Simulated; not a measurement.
# I(V) of Fe(100) / 5 layers MgO / Fe(100)

How does Fe(100) / 5 layers MgO / Fe(100) conduct as the bias rises, and where does the voltage fall?

Method: plane-wave DFT, PBE+D3(BJ), PAW files, collinear spin; relaxation of a short slab with its lowest layers held; PAW set soft_1, in the first sound run; inputs show where later runs differ.

### Step 1. Starting point

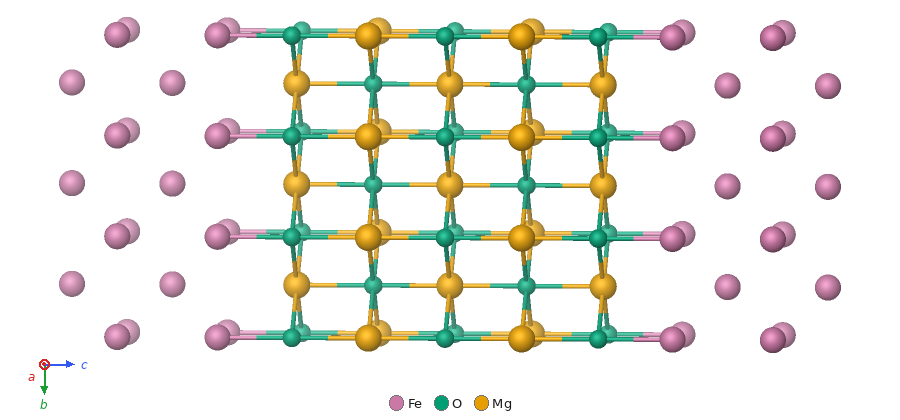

The starting structure, seen from the side, with the c axis across the page (iron pink, oxygen teal, magnesium orange). 1×3×1 cells are drawn. Some periodic images of atoms are drawn too.

The cell holds 18 atoms: 8 Fe, 5 O and 5 Mg. Cell: a = 2.866 Å, b = 2.866 Å, c = 36.595 Å, α = 90.0°, β = 90.0°, γ = 90.0°. It derives from MgO and Fe. Vacuum lies along c.

### Step 2. Relaxation of a short slab

The distances at the junction aren't known in advance. A short slab of four layers a side finds them cheaply; its lowest layers are held. D3(BJ) dispersion is added in case the barrier binds weakly; it also acts between the metal's atoms, where it tends to overbind.

The input, input.yaml:

```yaml
crystal:
  lattice:
    - [2.8665, 0.0, 0.0]
    - [0.0, 2.8665, 0.0]
    - [0.0, 0.0, 36.594616142]
  atoms:
    - { symbol: Fe, position: [0.5, 0.5, 0.1639585445], spin: 3.0 }
    - { symbol: Fe, position: [0.0, 0.0, 0.2031241418], spin: 3.0 }
    - { symbol: Fe, position: [0.5, 0.5, 0.2422897392], spin: 3.0 }
    - { symbol: Fe, position: [0.0, 0.0, 0.2814553365], spin: 3.0 }
    - { symbol: O, position: [0.0, 0.0, 0.3394209919] }
    - { symbol: Mg, position: [0.5, 0.5, 0.3394209919] }
    - { symbol: O, position: [0.5, 0.5, 0.3992156779] }
    - { symbol: Mg, position: [0.0, 0.0, 0.3992156779] }
    - { symbol: O, position: [0.0, 0.0, 0.4590103639] }
    - { symbol: Mg, position: [0.5, 0.5, 0.4590103639] }
    - { symbol: O, position: [0.5, 0.5, 0.5188050498] }
    - { symbol: Mg, position: [0.0, 0.0, 0.5188050498] }
    - { symbol: O, position: [0.0, 0.0, 0.5785997358] }
    - { symbol: Mg, position: [0.5, 0.5, 0.5785997358] }
    - { symbol: Fe, position: [0.0, 0.0, 0.6365653912], spin: 3.0 }
    - { symbol: Fe, position: [0.5, 0.5, 0.6757309886], spin: 3.0 }
    - { symbol: Fe, position: [0.0, 0.0, 0.7148965859], spin: 3.0 }
    - { symbol: Fe, position: [0.5, 0.5, 0.7540621832], spin: 3.0 }
magnetization:
  spin_polarized: true
kpoints:
  mp_grid: { grid: [9, 9, 1] }
hamiltonian:
  xc: pbe
  dispersion: d3bj
  pseudopotentials: { kind: paw, paw: { folder: soft_1 } }
scf:
  occupations: { method: fermi_dirac, width: 0.1 }
relax:
  f_tol: 0.03
  max_steps: 80
  constraints: [{ sites: [0, 1] }]
output:
  write_potential: true
  write_density: true
  volumetric_format: npy
```

On the command line:

```console
$ dft run input.yaml --threads 4 --pin off --max-ram 15360MiB --backend cpu --events-out ev --progress --plain --runs-dir out
```

Numbers of over 12 decimals in the logs are rounded to 6 here.

The log of the run:

```text
Warning: crystal.symmetry: narrowed to the stabiliser of the relax constraints — unitary ops 16 → 8; lowered at sites 0, 1, 16, 17 (the operations that carried what is held of a site onto what its image site leaves free; the constrained walk keeps no symmetry that its constraints do not admit)
Engine: dft, aarch64-unknown-linux-gnu
Pseudopotentials: kind: paw
Pseudopotential: Fe, paw, valence charge 16, recommended cutoff 420 eV (normal), soft_1/Fe.paw
Pseudopotential: O, paw, valence charge 6, recommended cutoff 420 eV (normal), soft_1/O.paw
Pseudopotential: Mg, paw, valence charge 10, recommended cutoff 420 eV (normal), soft_1/Mg.paw
Functional definition: PBE
  parameter kappa = 0.804
  parameter beta = 0.066725
  exchange = pbe_x(kappa = kappa, mu = beta*pi^2/3)
  correlation = pbe_c(beta = beta)
Crystal: 18 atoms, lattice volume = 300.691 Å³
Basis set: ecut = 420 eV, 5879 PW (Γ), exchange–correlation on 40×40×500 points (8 copies of the dense FFT grid, shifted against one another)
Bands: 140, of which v1, the nominal top of the filled ones, is band 104 counted from 1 (103 counted from 0)
Symmetry: 8 space group operations
k-points: 15 of 81
Non-local potential: Fe, projectors of the file, l = 0: 3, l = 1: 2, l = 2: 3, l = 3: 1
Non-local potential: O, projectors of the file, l = 0: 2, l = 1: 2, l = 2: 1
Non-local potential: Mg, projectors of the file, l = 0: 3, l = 1: 2, l = 2: 1
PAW form: soft (Blöchl's): semilocal exchange-correlation on the pseudo side does not see the compensation charge
PAW one-centre angular grid: Fe, 590 points (default); XC on 64 Gauss nodes
PAW one-centre angular grid: O, 110 points (default); XC on 64 Gauss nodes
PAW one-centre angular grid: Mg, 110 points (default); XC on 64 Gauss nodes
Initial density: superposition of atomic densities (neutral atoms: chi_scale 0, normalization atom)
Starting moments: Σ|m| = 24 μB on 8 of 18 sites
Initial wavefunctions: pseudopotential atomic-orbital guess
Functional: x = pbe(κ = 0.804, μ = 0.219515), c = pbe(β = 0.066725)
SCF iter   1: F=—  HF=-48319.852248 eV  |F-HF|=—  |Δ(HF+E_count)|=         —  Δρ=5.78e-2 (↑4.95e-2 ↓5.78e-2)  dr2=4.33e1  dr2_m=8.53e-1  M=22.724 μB ∫|m|=23.049 μB  β_m=0.30  ethr=3.10e-3  ⟨swp⟩=8.5  Hψ=18743  notcnv=0  defer=213
Mixer restart at iter 1: flushing history
preconditioner: auto → LDOS  [metal: Δε(μ)=0.039 eV  Ē_g=10.704 eV  σ=0.100 eV  W_gap=0.10  n_scr=88 (ndim 8)  ℏωp=21.8 eV  f_vac=0.329  D(μ)=11.00/eV (n_scr^D=88)]
spin=Collinear: LDOS preconditioning applied to the charge; magnetization (m = ρ↑ − ρ↓) channel mixes plain (no charge-response kernel on spin).
SCF iter   2: F=—  HF=-48311.575459 eV  |F-HF|=—  |Δ(HF+E_count)|=    8.28e0  Δρ=2.48e-2 (↑1.94e-2 ↓2.48e-2)  dr2=8.13e0  dr2_m=4.76e-1  M=22.687 μB ∫|m|=23.174 μB  β_m=0.36  ethr=3.10e-3  ⟨swp⟩=2.9  Hψ=7517  notcnv=0  defer=466
SCF iter   3: F=—  HF=-48313.007033 eV  |F-HF|=—  |Δ(HF+E_count)|=    1.43e0  Δρ=1.21e-2 (↑8.71e-3 ↓1.21e-2)  dr2=1.35e0  dr2_m=1.19e-1  M=22.345 μB ∫|m|=23.038 μB  β_m=0.46  ethr=3.10e-3  ⟨swp⟩=2.3  Hψ=6621  notcnv=0  defer=468
SCF iter   4: F=—  HF=-48314.103130 eV  |F-HF|=—  |Δ(HF+E_count)|=    1.10e0  Δρ=4.19e-3 (↑3.89e-3 ↓4.19e-3)  dr2=2.30e-1  dr2_m=2.16e-2  M=21.956 μB ∫|m|=22.852 μB  β_m=0.59  ethr=6.51e-4  ⟨swp⟩=2.2  Hψ=6092  notcnv=0  defer=466
SCF iter   5: F=—  HF=-48314.428097 eV  |F-HF|=—  |Δ(HF+E_count)|=         —  Δρ=5.28e-3 (↑5.28e-3 ↓3.21e-3)  dr2=4.35e-2  dr2_m=4.26e-2  M=21.494 μB ∫|m|=22.504 μB  β_m=0.59  ethr=1.10e-4  ⟨swp⟩=2.2  Hψ=7170  notcnv=0  defer=475
SCF iter   6: F=—  HF=-48314.427164 eV  |F-HF|=—  |Δ(HF+E_count)|=   9.33e-4  Δρ=2.05e-3 (↑1.07e-3 ↓2.05e-3)  dr2=8.64e-3  dr2_m=4.98e-3  M=21.464 μB ∫|m|=22.507 μB  β_m=0.68  ethr=2.09e-5  ⟨swp⟩=2.3  Hψ=7136  notcnv=0  defer=467
SCF iter   7: F=—  HF=-48314.430121 eV  |F-HF|=—  |Δ(HF+E_count)|=   2.96e-3  Δρ=1.86e-3 (↑1.86e-3 ↓8.55e-4)  dr2=9.97e-3  dr2_m=2.74e-3  M=21.430 μB ∫|m|=22.468 μB  β_m=0.57  ethr=4.15e-6  ⟨swp⟩=2.9  Hψ=8459  notcnv=0  defer=467
SCF iter   8: F=—  HF=-48314.426583 eV  |F-HF|=—  |Δ(HF+E_count)|=   3.54e-3  Δρ=2.37e-4 (↑2.37e-4 ↓2.16e-4)  dr2=1.67e-4  dr2_m=1.13e-4  M=21.433 μB ∫|m|=22.474 μB  β_m=0.79  ethr=4.15e-6  ⟨swp⟩=2.0  Hψ=6866  notcnv=0  defer=469
SCF iter   9: F=—  HF=-48314.426643 eV  |F-HF|=—  |Δ(HF+E_count)|=   6.07e-5  Δρ=1.78e-4 (↑1.78e-4 ↓1.17e-4)  dr2=2.32e-4  dr2_m=1.06e-5  M=21.433 μB ∫|m|=22.472 μB  β_m=0.61  ethr=8.02e-8  ⟨swp⟩=3.0  Hψ=8756  notcnv=0  defer=469
SCF iter  10: F=—  HF=-48314.426592 eV  |F-HF|=—  |Δ(HF+E_count)|=   5.10e-5  Δρ=4.58e-5 (↑4.56e-5 ↓4.58e-5)  dr2=1.39e-5  dr2_m=3.26e-6  M=21.434 μB ∫|m|=22.472 μB  β_m=0.62  ethr=8.02e-8  ⟨swp⟩=2.0  Hψ=6487  notcnv=0  defer=469
SCF iter  11: F=—  HF=-48314.426593 eV  |F-HF|=—  |Δ(HF+E_count)|=   3.12e-7  Δρ=4.54e-5 (↑1.74e-5 ↓4.54e-5)  dr2=5.31e-5  dr2_m=1.43e-6  M=21.434 μB ∫|m|=22.472 μB  β_m=0.69  ethr=6.68e-9  ⟨swp⟩=2.1  Hψ=5751  notcnv=0  defer=469
SCF iter  12: F=-48314.426593 eV  HF=-48314.426593 eV  |F-HF|=4.36e-7  |Δ(HF+E_count)|=   9.35e-7  Δρ=1.27e-5 (↑8.71e-6 ↓1.27e-5)  dr2=8.19e-7  dr2_m=1.34e-7  M=21.434 μB ∫|m|=22.472 μB  ethr=6.68e-9  ⟨swp⟩=10.5  Hψ=30664  notcnv=0
WARN: dispersion: an atom stands within reach of a switch of its C6 between two reference coordination numbers of its element: through that C6 alone, e_disp changes by 0.025 eV or more while the distances to its neighbours run over a stretch of 0.05 Å that contains this geometry (sites counted from 0 in the run's list of atoms or, in a supercell that it derives, in that cell's: here a list of 18) — site 0 (Fe): coordination number 5.414 (about 4.92 to 5.90 with every neighbour 0.05 Å farther or nearer), switch near 5.393 between the references 9.138 (weight 0.77) and 1.648 (weight 0.23), e_disp changing by some 0.15 eV; [rest of the remark cut]
SCF 1 converged in 12 iterations: F = -48314.426593 eV  dr2 = 8.19e-7
  greatest PAW one-centre occupation: 1.001 electrons in one spin orbital (limit 2), on the Fe atom at site 14 (counted from 0), in its partial waves of l = 1
relax step   1: F+E_penalty+E_count = -48314.42659302 eV  Δ(F+E_penalty+E_count) = +0.000e0 eV  max|allowed force component| = 4.567e0 eV/Å  Δτ_max = 0.0000 Å  (12 SCF iters, dr2 threshold 2.25e-5 eV, accepted)
Initial density: handed on by an earlier stage of this run
Starting moments: Σ|m| = 24 μB on 8 of 18 sites; this step starts from the density that it was given
Initial wavefunctions: those handed on with the density
iter 1 solved again at ethr=4.83e-4 eV; its pass at ethr=3.10e-3 eV (dr2=1.01e0 eV) is discarded
[...]
iter 1 solved again at ethr=8.65e-12 eV; its pass at ethr=3.10e-3 eV (dr2=1.80e-8 eV) is discarded
SCF iter   1: F=—  HF=-48314.770359 eV  |F-HF|=—  |Δ(HF+E_count)|=         —  Δρ=2.58e-6 (↑2.58e-6 ↓1.35e-6)  dr2=1.81e-8  dr2_m=8.17e-9  M=21.128 μB ∫|m|=22.153 μB  β_m=0.65  ethr=8.65e-12  ⟨swp⟩=1.2  Hψ=9910  notcnv=0  defer=497
preconditioner: auto → LDOS  [metal: Δε(μ)=0.012 eV  Ē_g=9.774 eV  σ=0.100 eV  W_gap=0.03  n_scr=22 (ndim 8)  ℏωp=21.8 eV  f_vac=0.345  D(μ)=11.59/eV (n_scr^D=98)]
spin=Collinear: LDOS preconditioning applied to the charge; magnetization (m = ρ↑ − ρ↓) channel mixes plain (no charge-response kernel on spin).
SCF iter   2: F=—  HF=-48314.770359 eV  |F-HF|=—  |Δ(HF+E_count)|=   1.20e-8  Δρ=4.21e-6 (↑1.60e-6 ↓4.21e-6)  dr2=2.34e-7  dr2_m=1.20e-8  M=21.128 μB ∫|m|=22.153 μB  β_m=0.53  ethr=8.65e-12  ⟨swp⟩=2.1  Hψ=7390  notcnv=0  defer=497
SCF iter   3: F=-48314.770359 eV  HF=-48314.770359 eV  |F-HF|=1.91e-8  |Δ(HF+E_count)|=   2.31e-9  Δρ=1.98e-6 (↑8.20e-7 ↓1.98e-6)  dr2=2.21e-8  dr2_m=4.23e-9  M=21.128 μB ∫|m|=22.153 μB  ethr=8.65e-12  ⟨swp⟩=7.0  Hψ=24612  notcnv=0
WARN: dispersion: an atom stands within reach of a switch of its C6 between two reference coordination numbers of its element: through that C6 alone, e_disp changes by 0.025 eV or more while the distances to its neighbours run over a stretch of 0.05 Å that contains this geometry (sites counted from 0 in the run's list of atoms or, in a supercell that it derives, in that cell's: here a list of 18) — site 0 (Fe): coordination number 5.338 (about 4.86 to 5.82 with every neighbour 0.05 Å farther or nearer), switch near 5.393 between the references 1.648 (weight 0.96) and 9.138 (weight 0.04), e_disp changing by some 0.15 eV; [rest of the remark cut]
SCF 18 converged in 3 iterations: F = -48314.770359 eV  dr2 = 2.21e-8
relax step  18: F+E_penalty+E_count = -48314.77035893 eV  Δ(F+E_penalty+E_count) = -1.858e-7 eV  max|allowed force component| = 2.856e-2 eV/Å  Δτ_max = 0.0000 Å  (3 SCF iters, accepted)
NSCF: frozen V_eff on 15 k-points
the band table was solved once a step of the walk had ended and its energy, with any forces and stress, was formed, with the checks that follow a solve (21545 applications of the Hamiltonian). They found nothing against the state; the energy, forces and stress were not computed again (output.eigenvalues in the input reference)
WARN: The output density's exchange-correlation potential varies sharply where the density is thin. Do not read a vacuum level from v_tot or v_xc, or from such a field of the output density. On a cell that repeats whose density bears no net charge and no dipole along the vacuum's axis use v_es (v_loc + v_h of the components); under efield.dipole_correction with no amplitude use v_es + v_field, which holds any externa [...]
an SCF from antiferromagnetic starting moments (-3.03, -3.00, -3.00, -3.00, 0.00, 0.00, 0.00, 0.00, 0.00, 0.00, 0.00, 0.00, 0.00, 0.00, 3.00, 3.00, 3.00, 3.03 Bohr magnetons, atom by atom) was not made, so that it is not known whether that order lies lower: the deck asks for what bars it, or types moments that do (magnetization.spin_polarized, in the input reference, names some of the keys), or the run goes by scf.lower_state_search: light, the default, which as a rule tries one only behind a close that has lost an order of both signs, or on which an open d or half-filled 4f shell of a PAW file has lost a moment that was set nearer to Hund's than to what is left; [rest of the remark cut]
SCF converged after 3 iterations
Magnetization: 21.1279 μB (114.5640 up, 93.4360 down)
Absolute magnetization: 22.1527 μB (∫|ρ↑−ρ↓|, with the PAW one-centre terms)
Spin contamination: 0.4166 ħ² per cell (⟨S²⟩ above its minimum at these occupations)
Per-site moments (μB) at R_I (Å): [(2.958040, 1.024016), (2.490758, 1.024016), (2.438710, 0.991585), (2.521226, 0.874058), (0.027465, 0.836651), (-0.00425139, 0.836651), (0.00067697, 0.836113), (0.000608412, 0.836113), (-7.94689115641841e-5, 0.836105), (2.1558258315198766e-5, 0.836105), (0.000677016, 0.836116), (0.000600294, 0.836116), (0.027426, 0.836624), (-0.00425877, 0.836624), (2.525386, 0.873378), (2.434315, 0.993451), (2.486466, 1.027196), (2.966175, 1.027196)]
Free energy (F): -48314.770359 eV
Harris-Foulkes:  -48314.770359 eV  (|F-HF|=1.91e-8)
Internal energy: -48314.398747 eV  (E = F + TS)
E sigma→0 (E₀):  -48314.584553 eV
Entropy (-TS):   -0.371612 eV (-20.645 meV/atom)
Fermi energy:    7.744109 eV
--- Per-component energies (eV) ---
  E_band       = -4835.513034
  E_kinetic    = 3854.372806
  E_local      = -360195.858640  (includes V_loc(G=0)·N_el)
  E_nonlocal   = 3571.457691
  E_hartree    = 176376.608173
  E_xc         = -1380.850036
  E_vxc        = -1771.532849  (∫ρ·V_xc dr)
  E_paw        = -13383.487662  (= ΣΔE_a)
  E_vpaw       = -3047.146044  (= ΣTr[D̂ρ^β])
  E_aug_tail   = -0.004660  (compensation charges beyond the density's cutoff)
  E_ewald      = 142848.827782
  E_disp       = -5.464202  (pairwise vdW)
  E_smearing   = -0.371612  (= −TS)
  E_closure    = 0.000000  (closes the sum)
  Σ components = -48314.770359   (vs F -48314.770359, Δ=0.00e0)
--- Forces (eV/Å), atoms counted from 1 ---
  atom   1  Fe     0.00000000     0.00000000    -0.43865426
  atom   2  Fe     0.00000000     0.00000000     0.43314787
  atom   3  Fe    -0.00000000     0.00000000     0.00474555
  atom   4  Fe    -0.00000000     0.00000000     0.00068639
  atom   5  O     -0.00000000     0.00000000    -0.00352153
  atom   6  Mg    -0.00000000     0.00000000     0.00443389
  atom   7  O      0.00000000     0.00000000     0.00002834
  atom   8  Mg     0.00000000     0.00000000    -0.00026725
  atom   9  O     -0.00000000     0.00000000    -0.00036149
  atom  10  Mg    -0.00000000     0.00000000     0.00038616
  atom  11  O      0.00000000     0.00000000    -0.00049695
  atom  12  Mg     0.00000000     0.00000000     0.00068739
  atom  13  O      0.00000000     0.00000000     0.00142935
  atom  14  Mg     0.00000000     0.00000000    -0.00170471
  atom  15  Fe    -0.00000000     0.00000000     0.00470452
  atom  16  Fe     0.00000000     0.00000000     0.01571322
  atom  17  Fe    -0.00000000     0.00000000     0.00765568
  atom  18  Fe     0.00000000     0.00000000    -0.02856089
  max |Σ_I F_I| component: 5.13e-5 eV/Å
--- Band table (eV; the first three rows and the last of 30) ---
  k-point 0 ↑: bands = [... 100 lower, 6.0062, 6.0062, 6.0254, 6.0254, 6.2062, 6.2110, 6.7202, 6.7623, ... 32 higher]
  k-point 1 ↑: bands = [... 100 lower, 6.0608, 6.0798, 6.2787, 6.2802, 6.2842, 6.3000, 6.5737, 6.6073, ... 32 higher]
  k-point 2 ↑: bands = [... 100 lower, 6.1454, 6.1663, 6.3140, 6.3344, 6.4213, 6.4600, 6.5319, 6.5555, ... 32 higher]
  k-point 14 ↓: bands = [... 100 lower, 9.2817, 9.3024, 9.5519, 9.5547, 9.5863, 9.5890, 9.6412, 9.6547, ... 32 higher]
--- Relaxed structure (18 steps of the walk, 14 accepted, 0 SCFs on fresh bases) ---
  F+E_penalty+E_count = -48314.77035893 eV   max|allowed force component| = 2.856e-2 eV/Å
  atoms:
    - { symbol: Fe, position: [0.5, 0.5, 0.163959] }
    - { symbol: Fe, position: [0.0, 0.0, 0.203124] }
    - { symbol: Fe, position: [0.5, 0.5, 0.243995] }
    - { symbol: Fe, position: [0, 0.0, 0.279309] }
    - { symbol: O, position: [0, 0.0, 0.337212] }
    - { symbol: Mg, position: [0.5, 0.5, 0.335210] }
    - { symbol: O, position: [0.5, 0.5, 0.395328] }
    - { symbol: Mg, position: [0, 0.0, 0.395571] }
    - { symbol: O, position: [0, 0.0, 0.454348] }
    - { symbol: Mg, position: [0.5, 0.5, 0.454326] }
    - { symbol: O, position: [0.5, 0.5, 0.513368] }
    - { symbol: Mg, position: [0, 0.0, 0.513083] }
    - { symbol: O, position: [0, 0.0, 0.571479] }
    - { symbol: Mg, position: [0.5, 0.5, 0.573431] }
    - { symbol: Fe, position: [0, 0.0, 0.629336] }
    - { symbol: Fe, position: [0.5, 0.5, 0.664880] }
    - { symbol: Fe, position: [0, 0.0, 0.705013] }
    - { symbol: Fe, position: [0.5, 0.5, 0.744543] }
```

It took 15 min on 4 threads of Arm Neoverse V1, shared host; peak memory 1.7 GiB.

Relaxation path:

```tsv
step	energy less that of the first step (eV)	largest force component (eV/Å)
1	0.0000	4.5673
2	-0.0583	1.2887
3	-0.1590	1.1246
4	-0.3054	2.2361
5	-0.2576	0.9079
6	-0.2979	0.7228
7	-0.3116	0.6073
8	-0.3217	0.5462
9	-0.3338	0.2799
10	-0.3367	0.2300
11	-0.3137	0.7984
12	-0.3402	0.5325
13	-0.3365	1.5535
14	-0.3427	0.3731
15	-0.3430	0.4959
16	-0.3437	0.1204
17	-0.3438	0.0285
18	-0.3438	0.0286
```

Relaxation steps 5, 6, 11, 13 were tried and not accepted.

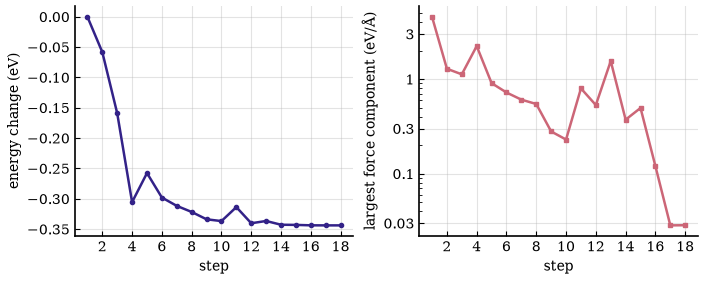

Energy and largest force along the relaxation.

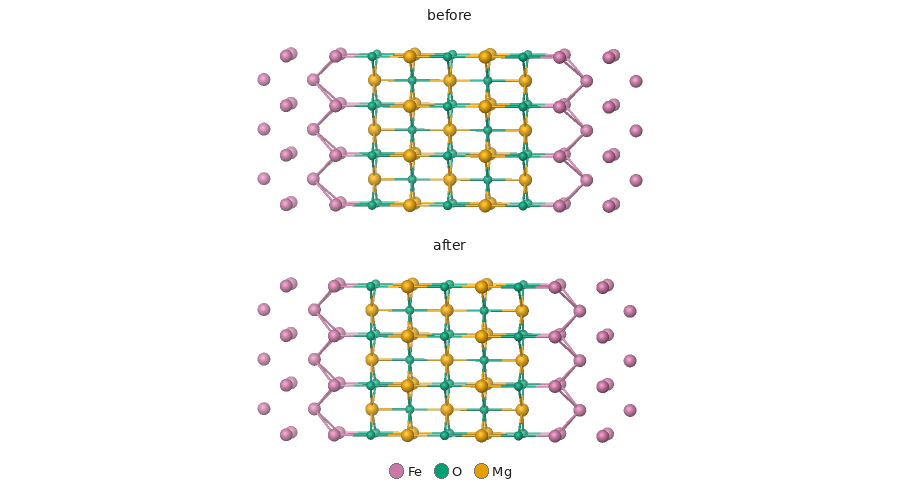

Before and after, at one scale.

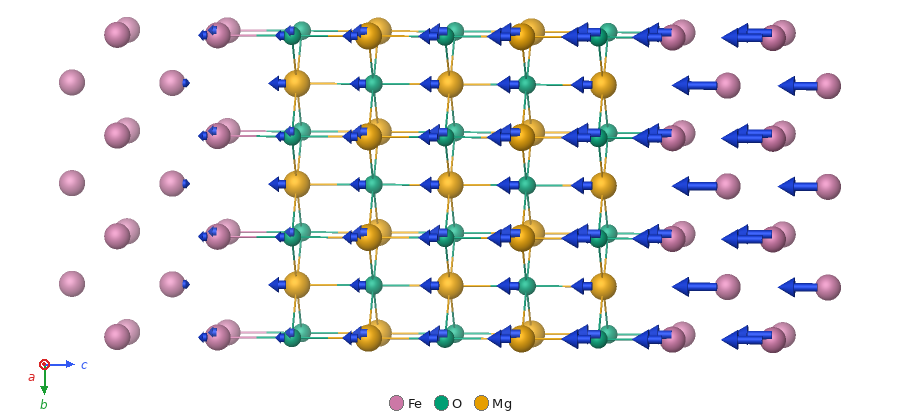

Displacements in the relaxation, exaggerated; the longest in the cell stands for 0.40 Å. 1×3×1 cells are drawn. Some periodic images of atoms are drawn too.

The atoms that moved most (Å):

```tsv
atom	dx	dy	dz	length
Fe16	0.000	0.000	-0.397	0.397
Fe17	0.000	0.000	-0.362	0.362
Fe18	0.000	0.000	-0.348	0.348
Fe15	0.000	0.000	-0.265	0.265
O13	0.000	0.000	-0.261	0.261
Mg12	0.000	0.000	-0.209	0.209
O11	0.000	0.000	-0.199	0.199
Mg14	0.000	0.000	-0.189	0.189
```

The relaxed structure:

```cif
data_structure
_symmetry_space_group_name_H-M 'P 1'
_symmetry_Int_Tables_number 1
_cell_length_a 2.8665
_cell_length_b 2.8665
_cell_length_c 36.5946
_cell_angle_alpha 90.000
_cell_angle_beta 90.000
_cell_angle_gamma 90.000
_cell_volume 300.69
loop_
_atom_site_label
_atom_site_type_symbol
_atom_site_fract_x
_atom_site_fract_y
_atom_site_fract_z
_atom_site_occupancy
Fe1 Fe 0.50000 0.50000 0.16396 1
Fe2 Fe 0.00000 0.00000 0.20312 1
Fe3 Fe 0.50000 0.50000 0.24399 1
Fe4 Fe 0.00000 0.00000 0.27931 1
O5 O 0.00000 0.00000 0.33721 1
Mg6 Mg 0.50000 0.50000 0.33521 1
O7 O 0.50000 0.50000 0.39533 1
Mg8 Mg 0.00000 0.00000 0.39557 1
O9 O 0.00000 0.00000 0.45435 1
Mg10 Mg 0.50000 0.50000 0.45433 1
O11 O 0.50000 0.50000 0.51337 1
Mg12 Mg 0.00000 0.00000 0.51308 1
O13 O 0.00000 0.00000 0.57148 1
Mg14 Mg 0.50000 0.50000 0.57343 1
Fe15 Fe 0.00000 0.00000 0.62934 1
Fe16 Fe 0.50000 0.50000 0.66488 1
Fe17 Fe 0.00000 0.00000 0.70501 1
Fe18 Fe 0.50000 0.50000 0.74454 1
```

This step gave:

```yaml
free_energy: -48314.7704 eV
energy_at_zero_smearing: -48314.5846 eV
fermi_energy: 7.744 eV
magnetization: 21.13 μB
absolute_magnetization: 22.15 μB
```

The largest force component on a free atom ends at 0.029 eV/Å, under the tolerance of 0.03, after 18 steps.

(Part 1 of 3 ends here.)

[Logs are printed without paths, hosts, clocks, repeated set-up lines and the standing remarks that a program may print on its own settings, such as how far it seeks lower states.]

[Hosts, paths, dates, database ids (printed as entryN), source tags and the programs' standing remarks are cut or masked in the printed files.]
